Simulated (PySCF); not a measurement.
Geometry relaxation, with input and output: N2

The run: geometry relaxation of N2 (nitrogen molecule), SMILES N#N. Method and program: PBE0-D3(BJ)/def2-SVP geometry optimisation, gas phase (PySCF 2.14.0).

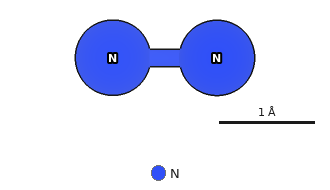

**Figure 1.** The structure as given in the input (ball-and-stick view, seen at a tilt).

Results in brief

| quantity | value |
| --- | --- |
| outcome | converged |
| total energy | −109.315477 hartree |
| dipole moment | 0.00 D |
| point group | Dinfh |
| hardware | 1 CPU thread, shared host |
| wall time | 0.59 s |
| peak memory | 0.23 GiB |

Input
```
{"job": {"xc": "PBE0", "basis": "def2-SVP", "d3": "d3bj", "grid": 1, "kind": "geom"}, "charge": 0, "multiplicity": 1}
N      0.551756    -0.005864    -0.005586
N     -0.546243     0.008401    -0.022711
```

The first line tells a small driver script what to run in PySCF; the rest is the geometry in Å.

Command:
```bash
OMP_NUM_THREADS=1 python <driver script> task.json out
```

Output
```
step   0  E = -109.31546710  max force = 0.001495
step   1  E = -109.31547711  max force = 0.000069
optimisation converged
```

Trajectory as extended XYZ (Å, eV, eV/Å), 2 frames, from step=0 to step=1
```
2
Properties=species:S:1:pos:R:3:forces:R:3 step=0 energy=-2974.62537
N     0.5518   -0.0059   -0.0056   -0.0769   0.0005  -0.0006
N    -0.5462    0.0084   -0.0227    0.0769  -0.0005   0.0006
2
Properties=species:S:1:pos:R:3:forces:R:3 step=1 energy=-2974.62565
N    -0.5405    0.0517   -0.0739    0.0036   0.0012   0.0002
N     0.5460   -0.0491    0.0456   -0.0036  -0.0012  -0.0002
```

Hardware used: one thread of Arm Neoverse V1. The machine was shared with other jobs.
